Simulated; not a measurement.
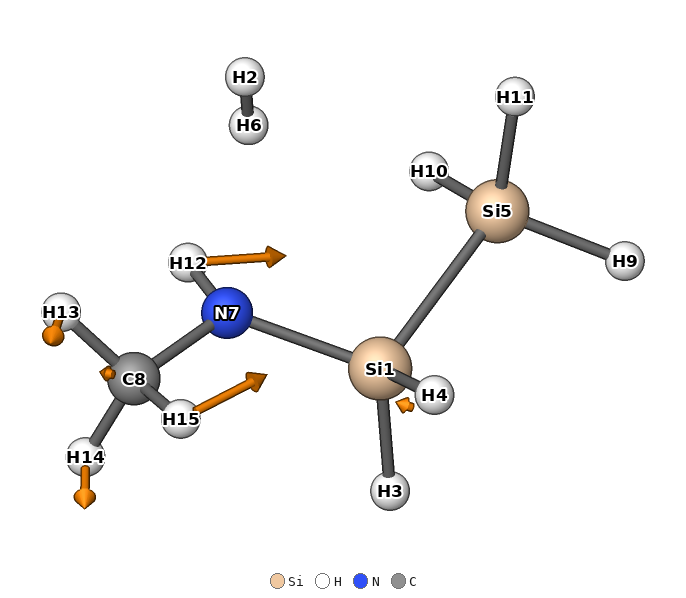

The arrows show one normal mode. Harmonic vibrations computed with RKS PBE0-D4/def2-TZVP at a stationary point of the same level.

Q: What kind of motion is it?

A: Mostly angle bending.

Q: At what wavenumber does it lie?

A: 1103 cm⁻¹; it is mode 23 of 39 counted from the lowest.

Timing: the PBE0-D4/def2-TZVP vibrational analysis behind this (15 atoms in its input) took 1.9 min on 8 threads of Arm Neoverse V1. The host was shared, and the program was a development build.
